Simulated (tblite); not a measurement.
# C4H9AlBF: geometry relaxation (part 1 of 2)

C4H9AlBF, computed with GFN2-xTB geometry optimisation, gas phase (tblite 0.8.0).

It belongs to a series of runs on one base structure; here: BH inserted into a C-C bond.

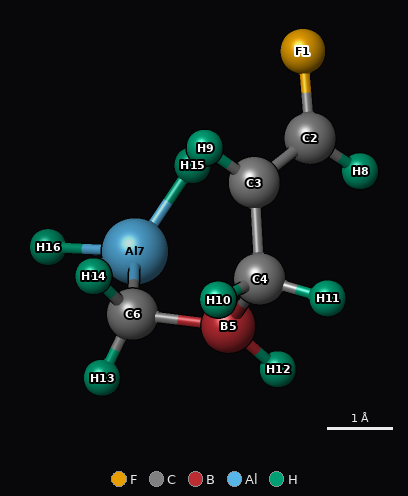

**Figure 1.** The input geometry (ball-and-stick view, seen at a tilt; atoms are numbered from 1 in the order of the input). Sticks mark near contacts.

### The input
```
{"job": {"kind": "relax", "xc": "GFN2-xTB", "basis": "xTB"}, "charge": 0, "multiplicity": 1}
F     -2.610900     0.923900     1.771000
C     -2.105100     0.197200     0.744100
C     -1.439000     0.794900    -0.240900
C     -0.862900     0.032700    -1.400500
B      0.435000    -0.785600    -0.930900
C      1.712000    -0.028800    -0.378500
Al     1.969000    -0.488700     1.541200
H     -2.211800    -0.882000     0.769700
H     -1.344000     1.876800    -0.233500
H     -0.574900     0.728700    -2.194400
H     -1.621500    -0.680000    -1.802500
H      0.427900    -1.967900    -0.988100
H      2.606700    -0.331600    -0.946200
H      1.586300     1.069200    -0.464800
H      0.684600    -0.386200     2.496500
H      3.341000    -0.063800     2.246500
```

The first line tells a small driver script what to run in tblite; the rest is the geometry in Å.

Machine: 1 CPU thread, shared host.

Launch command:
```bash
OMP_NUM_THREADS=1 python <driver script> task.json out
```

### Log
```
step      E/eV     max force
  0    -547.37003    1.822
  1    -547.47561    1.556
  2    -547.61652    1.043
  3    -547.66926    0.852
  4    -547.71035    0.468
  5    -547.73319    0.339
  6    -547.74366    0.276
  7    -547.75360    0.281
  8    -547.76234    0.260
  9    -547.77318    0.273
 10    -547.78633    0.286
 11    -547.79934    0.355
 12    -547.80913    0.284
 13    -547.81564    0.160
 14    -547.81973    0.157
 15    -547.82265    0.152
 16    -547.82517    0.132
 17    -547.82729    0.113
 18    -547.82932    0.111
 19    -547.83192    0.174
 20    -547.83552    0.218
 21    -547.83972    0.267
 22    -547.84322    0.215
 23    -547.84541    0.108
 24    -547.84690    0.126
 25    -547.84827    0.121
 26    -547.84955    0.137
 27    -547.85072    0.104
 28    -547.85196    0.095
 29    -547.85359    0.141
 30    -547.85584    0.162
 31    -547.85871    0.177
 32    -547.86208    0.159
 33    -547.86623    0.188
 34    -547.87200    0.293
 35    -547.87985    0.374
 36    -547.88920    0.334
 37    -547.89762    0.200
 38    -547.90247    0.161
 39    -547.90527    0.135
 40    -547.90741    0.192
 41    -547.91049    0.153
 42    -547.91331    0.112
 43    -547.91529    0.078
 44    -547.91638    0.080
 45    -547.91753    0.098
 46    -547.91857    0.079
 47    -547.91956    0.063
 48    -547.92030    0.064
 49    -547.92095    0.067
 50    -547.92167    0.089
 51    -547.92253    0.091
 52    -547.92329    0.070
 53    -547.92388    0.051
 54    -547.92443    0.056
 55    -547.92508    0.076
 56    -547.92577    0.079
 57    -547.92626    0.042
 58    -547.92654    0.040
 59    -547.92677    0.040
 60    -547.92708    0.053
 61    -547.92754    0.065
 62    -547.92803    0.061
 63    -547.92845    0.051
 64    -547.92885    0.053
 65    -547.92939    0.068
 66    -547.93026    0.093
 67    -547.93154    0.120
 68    -547.93314    0.119
 69    -547.93492    0.101
 70    -547.93681    0.108
 71    -547.93884    0.107
 72    -547.94123    0.138
 73    -547.94342    0.123
 74    -547.94500    0.081
 75    -547.94591    0.100
 76    -547.94691    0.081
 77    -547.94763    0.077
 78    -547.94849    0.050
 79    -547.94889    0.050
 80    -547.94932    0.033
 81    -547.94968    0.034
 82    -547.94990    0.030
 83    -547.95014    0.032
 84    -547.95034    0.034
 85    -547.95052    0.033
 86    -547.95068    0.036
 87    -547.95089    0.033
 88    -547.95125    0.046
 89    -547.95182    0.064
 90    -547.95261    0.084
 91    -547.95360    0.083
 92    -547.95484    0.101
 93    -547.95607    0.094
 94    -547.95732    0.108
 95    -547.95886    0.098
 96    -547.96111    0.094
 97    -547.96278    0.113
 98    -547.96596    0.154
 99    -547.97142    0.216
100    -547.97746    0.254
101    -547.97916    0.282
102    -547.98843    0.303
103    -547.99436    0.207
104    -548.00227    0.247
105    -548.00903    0.506
106    -548.02360    0.284
107    -548.03601    0.219
108    -548.05348    0.420
109    -548.07044    0.363
110    -548.08516    0.363
111    -548.09316    0.388
112    -548.08730    0.557
113    -548.10355    0.215
114    -548.10861    0.185
115    -548.11206    0.207
116    -548.11592    0.169
117    -548.11998    0.171
118    -548.12294    0.146
119    -548.12582    0.125
120    -548.12825    0.117
121    -548.13017    0.122
122    -548.13166    0.089
123    -548.13345    0.080
124    -548.13581    0.072
125    -548.13777    0.086
126    -548.14008    0.103
127    -548.14228    0.116
128    -548.14421    0.094
129    -548.14580    0.076
130    -548.14715    0.072
131    -548.14817    0.057
132    -548.14887    0.063
133    -548.14961    0.071
134    -548.15068    0.072
135    -548.15220    0.069
136    -548.15382    0.076
137    -548.15495    0.050
138    -548.15554    0.041
139    -548.15589    0.038
140    -548.15626    0.053
141    -548.15675    0.070
142    -548.15748    0.081
143    -548.15867    0.077
144    -548.16046    0.077
145    -548.16219    0.082
146    -548.16330    0.065
147    -548.16417    0.055
148    -548.16460    0.053
149    -548.16499    0.051
150    -548.16555    0.045
151    -548.16612    0.058
152    -548.16697    0.077
153    -548.16788    0.066
154    -548.16889    0.076
155    -548.17014    0.110
156    -548.17214    0.139
157    -548.17482    0.162
158    -548.17777    0.139
159    -548.18035    0.118
160    -548.18322    0.142
161    -548.18571    0.166
162    -548.18857    0.134
163    -548.19026    0.088
164    -548.19133    0.071
165    -548.19217    0.097
166    -548.19322    0.095
167    -548.19424    0.075
168    -548.19501    0.077
169    -548.19573    0.068
170    -548.19648    0.058
171    -548.19710    0.056
172    -548.19787    0.075
173    -548.19865    0.064
174    -548.19947    0.054
175    -548.20043    0.076
176    -548.20172    0.088
177    -548.20337    0.105
178    -548.20511    0.104
179    -548.20649    0.092
180    -548.20731    0.054
181    -548.20768    0.042
182    -548.20785    0.025
183    -548.20795    0.026
184    -548.20801    0.024
185    -548.20805    0.017
186    -548.20807    0.009
```

### Trajectory as extended XYZ (Å, eV, eV/Å), 14 of the 187 frames kept, from step=0 to step=186
```
16
Properties=species:S:1:pos:R:3:forces:R:3 step=0 energy=-547.37003
F    -2.6109    0.9239    1.7710    0.0340  -0.5360  -0.2210
C    -2.1051    0.1972    0.7441    0.6260   0.4000  -0.5640
C    -1.4390    0.7949   -0.2409   -0.3730  -0.0270   0.0870
C    -0.8629    0.0327   -1.4005   -0.1340  -0.6010   0.0330
B     0.4350   -0.7856   -0.9309    0.4800   0.2280   0.1370
C     1.7120   -0.0288   -0.3785   -0.8540  -0.3670  -0.7780
Al    1.9690   -0.4887    1.5412   -0.1880   1.6790   0.6830
H    -2.2118   -0.8820    0.7697   -0.3160   0.2680   0.4510
H    -1.3440    1.8768   -0.2335    0.0640  -0.1980   0.0310
H    -0.5749    0.7287   -2.1944   -0.2280  -0.0780   0.0980
H    -1.6215   -0.6800   -1.8025    0.3930   0.6310   0.1920
H     0.4279   -1.9679   -0.9881    0.0630   0.1500  -0.0870
H     2.6067   -0.3316   -0.9462   -0.0350   0.0490   0.1710
H     1.5863    1.0692   -0.4648    0.3040  -0.4370   0.1200
H     0.6846   -0.3862    2.4965    0.4640  -0.5290  -0.2060
H     3.3410   -0.0638    2.2465   -0.2990  -0.6320  -0.1480
16
Properties=species:S:1:pos:R:3:forces:R:3 step=14 energy=-547.81973
F    -2.5954    0.9020    1.7758    0.0330   0.0390   0.0140
C    -2.0772    0.1957    0.7501    0.0000  -0.0230   0.0080
C    -1.4329    0.7739   -0.2454   -0.0060   0.0500   0.0660
C    -0.8681    0.0093   -1.4002   -0.0750   0.0040  -0.0530
B     0.4543   -0.7746   -0.9853    0.0700   0.0130   0.0410
C     1.6559    0.0084   -0.4160   -0.0350  -0.0120  -0.0310
Al    1.8908   -0.2064    1.5753   -0.0310  -0.0100   0.0610
H    -2.2746   -0.8592    0.8449   -0.0420  -0.0860   0.0200
H    -1.3037    1.8441   -0.2269    0.0420   0.0970   0.0220
H    -0.6268    0.7159   -2.1928   -0.0100   0.0890  -0.0760
H    -1.6393   -0.6490   -1.7967   -0.0170  -0.1260   0.0110
H     0.5018   -1.9399   -1.1132    0.0540  -0.0380  -0.0370
H     2.6182   -0.4081   -0.7540    0.0360   0.0180   0.0470
H     1.6371    1.0801   -0.6648    0.0740  -0.0620   0.0580
H     0.7521   -0.4952    2.5845    0.0050   0.0280  -0.0300
H     3.3002   -0.1880    2.2532   -0.1000   0.0190  -0.1190
16
Properties=species:S:1:pos:R:3:forces:R:3 step=29 energy=-547.85359
F    -2.5173    0.9147    1.8116    0.0200   0.0090   0.0310
C    -2.0610    0.1891    0.7675   -0.0330   0.0350   0.0220
C    -1.3993    0.7564   -0.2250   -0.0110   0.0050   0.0030
C    -0.8839   -0.0044   -1.4049   -0.0280  -0.0280  -0.0250
B     0.4888   -0.7444   -1.0579    0.0680   0.0070   0.0820
C     1.6663    0.0113   -0.4239   -0.0590  -0.0150   0.0040
Al    1.7780   -0.1938    1.5781   -0.0070   0.0250  -0.1390
H    -2.3388   -0.8517    0.8548    0.0380   0.0280  -0.0370
H    -1.2169    1.8227   -0.1872    0.0430  -0.0540   0.0470
H    -0.7260    0.6990   -2.2227   -0.0100   0.0280  -0.0520
H    -1.6416   -0.7159   -1.7376    0.0130   0.0030   0.0330
H     0.5671   -1.9028   -1.2367    0.0410  -0.0210  -0.0610
H     2.6503   -0.4401   -0.6372   -0.0170   0.0280  -0.0260
H     1.7311    1.0869   -0.6415   -0.0370  -0.0620   0.0080
H     0.6722   -0.4574    2.6200   -0.0260   0.0150   0.0130
H     3.2235   -0.1607    2.1312    0.0060  -0.0010   0.0990
16
Properties=species:S:1:pos:R:3:forces:R:3 step=43 energy=-547.91529
F    -2.2719    0.9134    1.9359    0.0130   0.0580  -0.0030
C    -1.9920    0.2194    0.8143   -0.0320  -0.0100   0.0160
C    -1.2353    0.7066   -0.1523   -0.0430   0.0030  -0.0120
C    -0.9060   -0.0870   -1.3738    0.0570   0.0220   0.0390
B     0.5501   -0.7377   -1.2381   -0.0430  -0.0550  -0.0340
C     1.6542   -0.0293   -0.4470    0.0190  -0.0070   0.0110
Al    1.6020   -0.1336    1.5648    0.0060  -0.0100   0.0630
H    -2.4772   -0.7452    0.8063   -0.0280  -0.0130   0.0260
H    -0.8190    1.7005   -0.0465    0.0070  -0.0350  -0.0290
H    -0.9429    0.5597   -2.2557    0.0170   0.0030   0.0640
H    -1.6699   -0.8544   -1.5169    0.0690   0.0070  -0.0100
H     0.7449   -1.7951   -1.7092   -0.0230  -0.0190  -0.0350
H     2.6669   -0.4091   -0.6473    0.0240   0.0410  -0.0150
H     1.6723    1.0635   -0.5719   -0.0100   0.0330  -0.0190
H     0.4277   -0.2696    2.5547    0.0030  -0.0220  -0.0330
H     2.9886   -0.0932    2.2712   -0.0360   0.0040  -0.0290
16
Properties=species:S:1:pos:R:3:forces:R:3 step=57 energy=-547.92626
F    -2.2608    0.9852    1.9359    0.0120  -0.0040  -0.0180
C    -2.0044    0.2376    0.8414   -0.0260   0.0120  -0.0210
C    -1.2182    0.6733   -0.1270    0.0010   0.0090  -0.0020
C    -0.8879   -0.1169   -1.3480   -0.0070  -0.0060  -0.0070
B     0.5737   -0.7545   -1.2630    0.0290   0.0250   0.0170
C     1.6653   -0.0343   -0.4607    0.0020   0.0170  -0.0040
Al    1.5742   -0.1413    1.5521   -0.0210  -0.0040  -0.0250
H    -2.5343   -0.7032    0.8633   -0.0100   0.0050   0.0010
H    -0.7695    1.6532   -0.0243   -0.0010   0.0140  -0.0060
H    -0.9231    0.5424   -2.2205   -0.0260   0.0080   0.0190
H    -1.6449   -0.8855   -1.5077   -0.0020  -0.0050   0.0300
H     0.7728   -1.7761   -1.8034    0.0230  -0.0310   0.0030
H     2.6950   -0.3574   -0.6707   -0.0060  -0.0110  -0.0090
H     1.6323    1.0610   -0.5755    0.0000  -0.0010   0.0090
H     0.3828   -0.2996    2.5150    0.0000  -0.0340  -0.0030
H     2.9394   -0.0748    2.2816    0.0310   0.0060   0.0160
16
Properties=species:S:1:pos:R:3:forces:R:3 step=72 energy=-547.94123
F    -2.3197    1.1443    1.8901    0.0330  -0.0350  -0.0360
C    -2.0661    0.3334    0.8393   -0.0280   0.0130  -0.0470
C    -1.2079    0.6737   -0.1059    0.0050   0.0270  -0.0100
C    -0.8811   -0.1715   -1.2927   -0.0200   0.0070   0.0210
B     0.6157   -0.7338   -1.2540    0.0150  -0.0660   0.0060
C     1.7105    0.0185   -0.4851   -0.0470  -0.0030   0.0040
Al    1.5928   -0.2134    1.5186    0.1290  -0.0010  -0.0500
H    -2.6648   -0.5653    0.8700    0.0250   0.0010   0.0250
H    -0.7135    1.6359   -0.0266    0.0040  -0.0490  -0.0020
H    -1.0060    0.4424   -2.1898    0.0610   0.0110  -0.0310
H    -1.6059   -0.9828   -1.3858    0.0230   0.0040   0.0870
H     0.8530   -1.7587   -1.7815   -0.0510   0.0530  -0.0110
H     2.7414   -0.2583   -0.7465   -0.0320  -0.0170   0.0400
H     1.6311    1.1117   -0.5626    0.0010   0.0720   0.0120
H     0.3966   -0.6628    2.3798   -0.0030  -0.0180   0.0260
H     2.9162   -0.0043    2.3213   -0.1150   0.0020  -0.0340
16
Properties=species:S:1:pos:R:3:forces:R:3 step=86 energy=-547.95068
F    -2.3221    1.2598    1.8563   -0.0080  -0.0110   0.0010
C    -2.0952    0.4114    0.8302    0.0000  -0.0110   0.0020
C    -1.1843    0.6745   -0.0892   -0.0100   0.0140  -0.0100
C    -0.8721   -0.2207   -1.2395   -0.0040   0.0200  -0.0090
B     0.6434   -0.7207   -1.2590   -0.0190  -0.0030  -0.0170
C     1.7240    0.0602   -0.5014    0.0140  -0.0110  -0.0200
Al    1.5861   -0.2668    1.4810   -0.0100  -0.0080   0.0160
H    -2.7475   -0.4489    0.8658    0.0280   0.0030   0.0230
H    -0.6406    1.6085   -0.0127    0.0110  -0.0090  -0.0240
H    -1.0536    0.3308   -2.1688   -0.0040  -0.0080   0.0080
H    -1.5648   -1.0644   -1.2432    0.0060   0.0230   0.0070
H     0.8920   -1.7158   -1.8319    0.0050   0.0110   0.0040
H     2.7580   -0.1846   -0.7756    0.0130   0.0010   0.0060
H     1.6169    1.1547   -0.5436   -0.0080  -0.0160   0.0000
H     0.4325   -0.9339    2.2611   -0.0090  -0.0140   0.0040
H     2.8197    0.0650    2.3590   -0.0060   0.0200   0.0070
```

The GFN2-xTB geometry optimisation behind this (16 atoms in its input) took 2.1 s on one thread of Arm Neoverse N1, with a peak memory of 0.18 GiB. The machine was shared, so the time is rough.
